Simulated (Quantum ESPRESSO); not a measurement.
# Electron bands of GeI₂

A single layer of GeI₂ with a hexagonal cell, 3.5 Å from its lowest to its highest nuclei, a = 4.297 Å in the plane. The plot shows bands calculated in Quantum ESPRESSO with the PBE functional (a plane-wave cutoff of 1578 eV). Dots are the computed points. Zero is the top of the valence band.

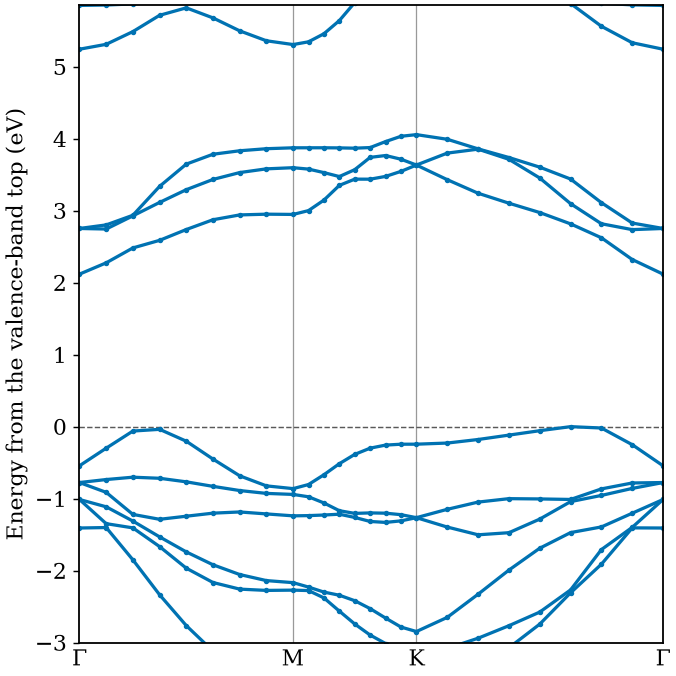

**Where on the path is the highest filled state?** Between Γ and K (about 38 % of the way from Γ).

**Where is the bottom of the conduction band?** At Γ.

**Is the gap on this path direct, and how large is it?** Indirect, 2.12 eV; the smallest vertical gap is 2.54 eV.

PBE as a rule gives too small a gap, so the measured one is probably larger. Spin–orbit coupling is left out.

Measured cost of this study's runs, whether or not they are used above (Quantum ESPRESSO's pw.x, PBE, GeI2, 3 atoms, cutoff 116 Ry), all on 8 MPI ranks of Arm Neoverse V2, shared host:

| run | k-mesh | wall time |
| --- | --- | --- |
| SCF | 9×9×1 | 55 s |
| bands at fixed density | – | 25 s |

Each time is that of one step. Some steps read the files of earlier runs, which need not all be listed here.

[This study's Quantum ESPRESSO runs used version 7.5.]
